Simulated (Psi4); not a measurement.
# wB97X-V/aug-cc-pVDZ run of C2H2O2 (SMILES O=CC=O)

Aim: the vertical electron affinity of C2H2O2 at wB97X-V/aug-cc-pVDZ, from 2 runs. 

The results are computed with Psi4 1.11.

1 further run of the same task is left out (set aside as unsound or not needed). Runs told in other sessions of the task aren't counted.

**1. Starting point**

C2H2O2: 6 atoms, total charge 0, spin state singlet. SMILES: `O=CC=O`. The shape is that of a PBE0-D4/def2-TZVP optimisation. This is one conformer, not always the lowest.

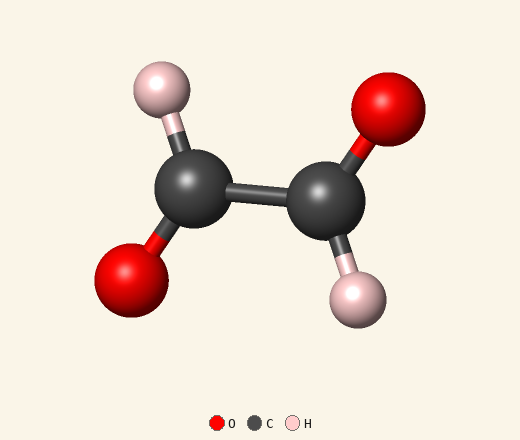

Viewed from a chosen angle; oxygen red, carbon dark grey, hydrogen pink.

**2. A single-point energy at wB97X-V/aug-cc-pVDZ**

Input file c2h2o2.xyz:

```xyz
6
C2H2O2
O      1.138970    -0.294510    -1.255700
C      0.523200     0.330160    -0.440590
C     -0.523400    -0.330110     0.440390
O     -1.136970     0.293940     1.257630
H      0.661710     1.415330    -0.264310
H     -0.663500    -1.414820     0.262570
```

Input file run_ase.py:

```python
import numpy as np
from ase.calculators.psi4 import Psi4
from ase.io import read

mol = read('c2h2o2.xyz')
calc = Psi4(atoms=mol, method='wb97x-v', basis='aug-cc-pVDZ', memory='2200MB', num_threads=1, charge=0, multiplicity=1, label='psi4-calc', reference='rks')
calc.psi4.set_options({'puream': True, 'e_convergence': 1e-09, 'd_convergence': 1e-08, 'scf_type': 'pk', 'dft_radial_points': 99, 'dft_spherical_points': 590})
mol.calc = calc

print(f'energy: {mol.get_potential_energy():.6f} eV')
```

Launch:

```
$ python run_ase.py
```

psi4-calc.dat:

```text
[...]
  Running in c1 symmetry.
[...]
  Nuclear repulsion =  102.357929768459769
[...]
  Multiplicity = 1
[...]
  Nalpha       = 15
  Nbeta        = 15
[...]
    Number of basis functions: 110
[...]
   @RKS iter   1:  -227.66511872714915   -7.56460e-01   4.92195e-03 ADIIS/DIIS
[...]
   @RKS iter  11:  -227.78243004924659   -1.87583e-12   4.25622e-09 DIIS
[...]
    Orbital Energies [Eh]
    ---------------------
    Doubly Occupied:
       1A    -19.281194     2A    -19.281188     3A    -10.406742
       4A    -10.406571     5A     -1.238795     6A     -1.224036
       7A     -0.844758     8A     -0.731078     9A     -0.626283
      10A     -0.617795    11A     -0.579622    12A     -0.573972
      13A     -0.513083    14A     -0.447668    15A     -0.378568
[...]
  @RKS Final Energy:  -227.78243004924659
   => Energetics <=
    Nuclear Repulsion Energy =            102.3579297684597691
    One-Electron Energy =                -512.4584309597621541
    Two-Electron Energy =                 202.3886233680172495
    DFT Exchange-Correlation Energy =     -20.1927490596408425
    Empirical Dispersion Energy =           0.0000000000000000
    VV10 Nonlocal Energy =                  0.1221968336793869
    Total Energy =                       -227.7824300492465852
[...]
 Multipole Moments:
 ------------------------------------------------------------------------------------
     Multipole            Electronic (a.u.)      Nuclear  (a.u.)        Total (a.u.)
 ------------------------------------------------------------------------------------
 L = 1.  Multiply by 2.5417464519 to convert [e a0] to [Debye]
 Dipole X            :          0.0009121           -0.0025712           -0.0016591
 Dipole Y            :         -0.0002706            0.0007354            0.0004648
 Dipole Z            :          0.0008877           -0.0024899           -0.0016022
 Magnitude           :                                                    0.0023528
[...]
```

Standard output:

```text
energy: -6198.275634 eV
```

Wall time 2.1 min (1 thread of Intel Xeon Platinum 8259CL at 2.50GHz (Skylake/Cascade Lake), shared host); peak memory 1 GiB.

**3. The doublet anion at the same level**

Input file c2h2o2.dat:

```
memory 2.2 GB

molecule m {
  -1 2
  O
  C 1 r2
  C 2 r3 1 a3
  O 3 r4 2 a4 1 d4
  H 2 r5 1 a5 3 d5
  H 3 r6 4 a6 2 d6

  r2 = 1.19741
  r3 = 1.519031
  a3 = 121.49025
  r4 = 1.197409
  a4 = 121.48966
  d4 = 179.82469
  r5 = 1.108086
  a5 = 123.70441
  d5 = 179.9751
  r6 = 1.108081
  a6 = 123.70476
  d6 = 179.97413
  units angstrom
  symmetry c1
}

set basis aug-cc-pVDZ
set reference uks
set puream true
set e_convergence 1e-09
set d_convergence 1e-08
set scf_type pk
set dft_radial_points 99
set dft_spherical_points 590
set maxiter 100

energy('wb97x-v')
```

Launch:

```
$ psi4 c2h2o2.dat c2h2o2.out -n 1
```

c2h2o2.out:

```text
[...]
  Running in c1 symmetry.
[...]
  Nuclear repulsion =  102.357901277079762
[...]
  Multiplicity = 2
[...]
  Nalpha       = 16
  Nbeta        = 15
[...]
    Number of basis functions: 110
[...]
   @UKS iter   1:  -227.56821013034880   -6.59553e-01   6.58970e-03 ADIIS/DIIS
[...]
   @UKS iter  13:  -227.80764358505292   -2.40163e-11   8.23713e-09 DIIS
[...]
   @S^2 Observed:                7.591265022E-01
[...]
    Orbital Energies [Eh]
    ---------------------
    Alpha Occupied:
       1A    -18.997229     2A    -18.997229     3A    -10.126615
       4A    -10.126392     5A     -0.972968     6A     -0.959135
       7A     -0.581651     8A     -0.477881     9A     -0.365851
      10A     -0.360807    11A     -0.329355    12A     -0.323865
      13A     -0.279442    14A     -0.189103    15A     -0.121848
      16A     -0.024671
    Alpha Virtual:
      17A      0.160933    18A      0.163150    19A      0.215693
      20A      0.245986    21A      0.247259    22A      0.249292
      23A      0.258737    24A      0.283631    25A      0.308235
[...]
  @UKS Final Energy:  -227.80764358505292
   => Energetics <=
    Nuclear Repulsion Energy =            102.3579012770797618
    One-Electron Energy =                -520.4898280828597308
    Two-Electron Energy =                 210.5475246661919471
    DFT Exchange-Correlation Energy =     -20.3477459787567163
    Empirical Dispersion Energy =           0.0000000000000000
    VV10 Nonlocal Energy =                  0.1245045332918210
    Total Energy =                       -227.8076435850529151
  UHF NO Occupations:
  HONO-2 :   14  A 1.9996452
  HONO-1 :   15  A 1.9962106
[...]
 Multipole Moments:
 ------------------------------------------------------------------------------------
     Multipole            Electronic (a.u.)      Nuclear  (a.u.)        Total (a.u.)
 ------------------------------------------------------------------------------------
 L = 1.  Multiply by 2.5417464519 to convert [e a0] to [Debye]
 Dipole X            :          0.0027309           -0.0036539           -0.0009230
 Dipole Y            :         -0.0000070           -0.0000020           -0.0000090
 Dipole Z            :         -0.0000098            0.0000113            0.0000015
 Magnitude           :                                                    0.0009230
[...]
```

Wall time 2.8 min (1 thread of Intel Xeon Platinum 8259CL at 2.50GHz (Skylake/Cascade Lake), shared host); peak memory 1 GiB.

**4. Summary of results**

Level: wB97X-V/aug-cc-pVDZ.

| quantity | value |
| --- | --- |
| singlet C2H2O2: total energy | -227.78243 Eh |
| singlet C2H2O2: dipole moment | 0.01 D |
| singlet C2H2O2: HOMO energy | -10.30 eV |
| singlet C2H2O2: LUMO energy | -0.76 eV |
| singlet C2H2O2: HOMO–LUMO gap | 9.54 eV |
| doublet anion: total energy | -227.80764 Eh |
| doublet anion: HOMO energy (highest over α and β) | -0.67 eV |
| doublet anion: LUMO energy (lowest over α and β) | 4.38 eV |
| doublet anion: ⟨S²⟩ | 0.759 |
| vertical electron affinity (to the doublet anion) | 0.686 eV |

What this shows: At fixed nuclei the extra electron is bound by 0.69 eV (15.8 kcal/mol).
